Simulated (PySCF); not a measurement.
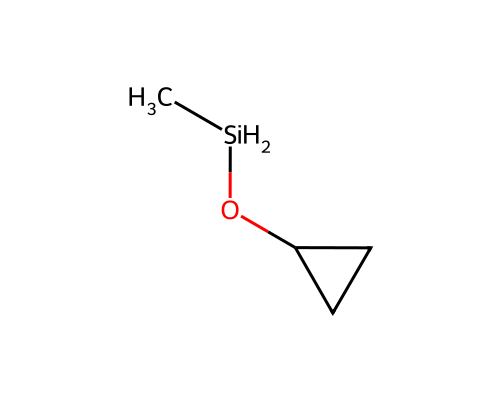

Question: Transcribe the drawing into SMILES.

Answer: C[SiH2]OC1CC1

Question: Give the formula, hydrogens included.

Answer: C4H10OSi.

Question: An optimisation with PBE0-D3(BJ)/def2-SVP gave a structure of which point group?

Answer: C1. Other conformers may differ.

The parts below concern this one geometry. Atoms keep their numbers from picture to picture. Computed geometry: PBE0-D3(BJ)/def2-SVP optimisation. No frequency run is at hand to confirm it as a minimum.

## Geometry

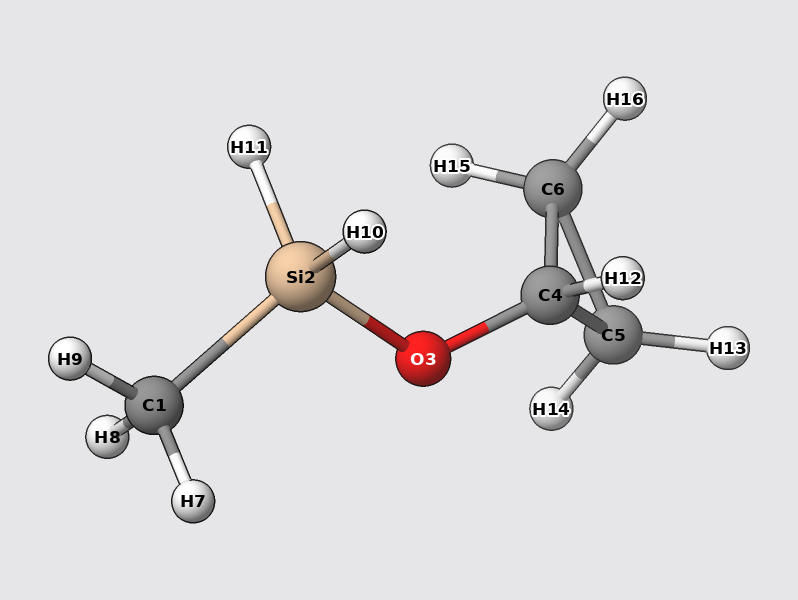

Atoms carry their numbers in the input. No frequency run is at hand to confirm it as a minimum.

Which atoms are bonded, and how long are the bonds?

```
   bond  length (Å)   order
 C1–Si2       1.862  single
  C1–H7       1.100  single
  C1–H8       1.101  single
  C1–H9       1.101  single
 Si2–O3       1.675  single
Si2–H10       1.499  single
Si2–H11       1.498  single
  O3–C4       1.386  single
  C4–C5       1.489  single
  C4–C6       1.500  single
 C4–H12       1.099  single
  C5–C6       1.507  single
 C5–H13       1.093  single
 C5–H14       1.093  single
 C6–H15       1.093  single
 C6–H16       1.093  single
```

## Levels of theory compared

No frequency run is at hand to confirm it as a minimum. Program: PySCF 2.14.0.

Compare HOMO–LUMO gap (eV), HOMO energy (eV) at these levels: B3LYP/def2-SVPD; B3LYP/def2-SVPD in acetone (IEF-PCM); B3LYP/def2-SVPD in methanol (IEF-PCM); BHandHLYP/aug-pcX-1 (pcseg-1 on H) (def2-SVPD on Si); PBE0/pcSseg-1 in acetone (IEF-PCM); PBE0/pcSseg-1 in methanol (IEF-PCM).

```tsv
level	HOMO–LUMO gap (eV)	HOMO energy (eV)
B3LYP/def2-SVPD	7.71	−7.29
B3LYP/def2-SVPD in acetone (IEF-PCM)	7.83	−7.29
B3LYP/def2-SVPD in methanol (IEF-PCM)	7.83	−7.29
BHandHLYP/aug-pcX-1 (pcseg-1 on H) (def2-SVPD on Si)	9.64	−8.79
PBE0/pcSseg-1 in acetone (IEF-PCM)	8.66	−7.50
PBE0/pcSseg-1 in methanol (IEF-PCM)	8.67	−7.50
```

## Excitation

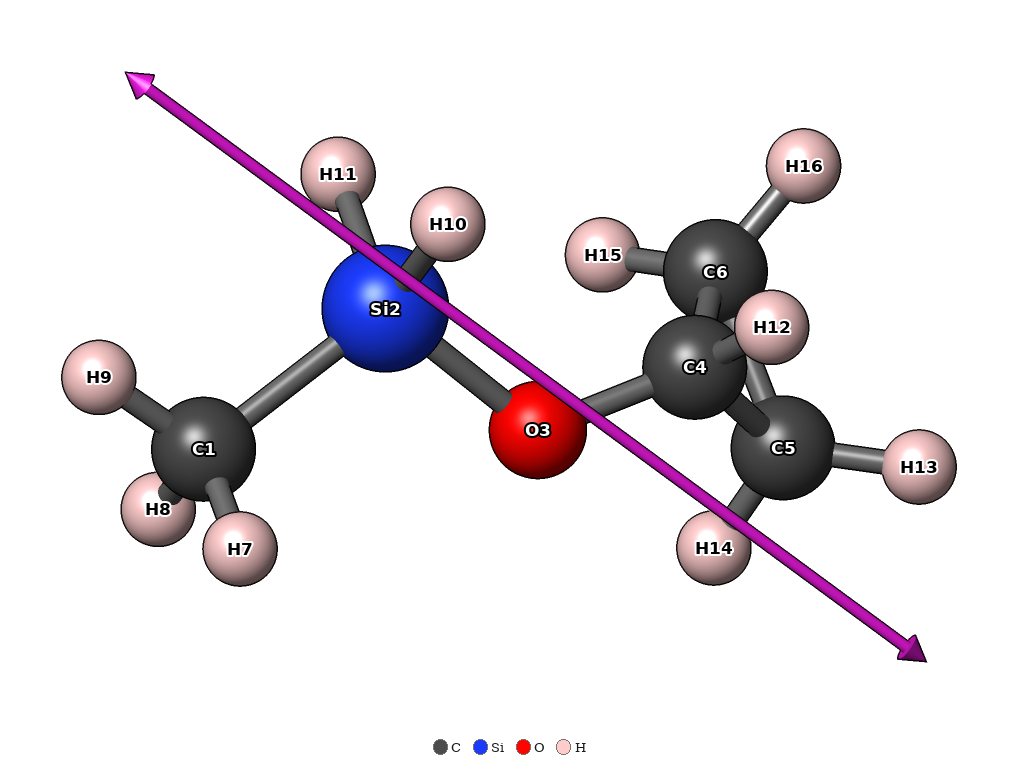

The double arrow shows the direction of the transition dipole to excited singlet state 4 (its length means nothing). No frequency run is at hand to confirm it as a minimum. Level of theory: TDDFT B3LYP/def2-SVPD, vertical, IEF-PCM methanol (non-equilibrium linear response), core orbitals frozen in the response (PySCF 2.14.0).

Question: How is the transition polarised?

Answer: Nearly parallel to the Si2–O3 bond.

Question: Give its energy, strength and character.

Answer: 7.46 eV (166 nm), oscillator strength 0.032, mainly HOMO → LUMO+2 (weight 0.93); transition dipole 1.06 D.

## NMR shielding

The questions are on isotropic NMR shieldings of the C atoms. No frequency run is at hand to confirm it as a minimum. Properties computed with GIAO PBE0/pcSseg-1 NMR shielding, non-relativistic, IEF-PCM methanol (PySCF 2.14.0).

Question: Which C atom is the most shielded (lowest chemical shift)?

Answer: C1 (189.2 ppm).

Question: Which C atom is the least shielded (highest chemical shift)?

Answer: C4 (135.6 ppm).

Question: How wide is the range of C shifts?

Answer: 53.6 ppm.

List the isotropic NMR shieldings of the C atoms.

```
atom  σ (ppm)
  C1    189.2
  C4    135.6
  C5    176.6
  C6    177.4
```

## Ring current

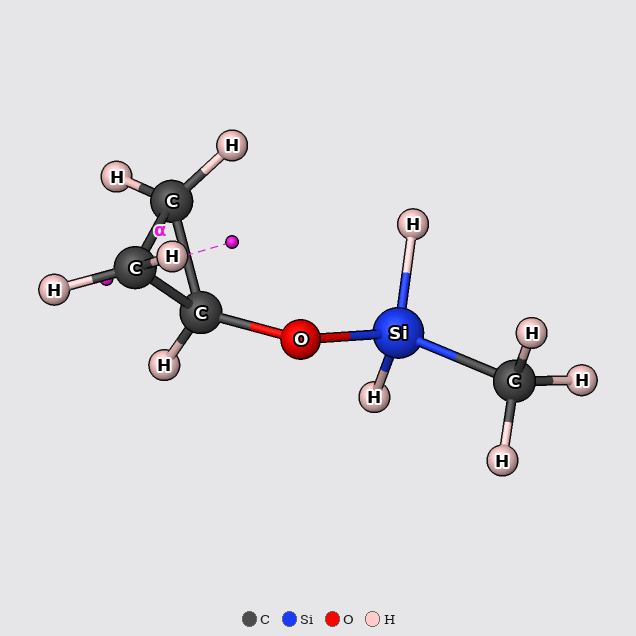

The small points mark where nucleus-independent chemical shifts (NICS) were computed: at the centre of each lettered ring and 1 Å above and below it. No frequency run is at hand to confirm it as a minimum. Method: GIAO PBE0/pcSseg-1 NMR shielding, non-relativistic, IEF-PCM methanol (PySCF 2.14.0).

Give NICS(0), NICS(1) and the out-of-plane component NICS(1)zz for each ring (means of the two sides).

```csv
ring,members,NICS(0),NICS(1),NICS(1)zz
α,C3,−40.5,−8.3,−20.3
```

Values in ppm.

Cost: 7 timed runs behind this (inputs of 16 atoms) took 39 s to 2.8 min of wall time each (median 58 s), on one thread (processor not recorded). Of these: PBE0/pcSseg-1 NMR shielding (2 runs), 39 to 46 s each; TDDFT B3LYP/def2-SVPD (3 runs), 58 to 71 s each; PBE0-D3(BJ)/def2-SVP geometry optimisation, 2.8 min. The times give a sense of scale, and aren't a controlled comparison.
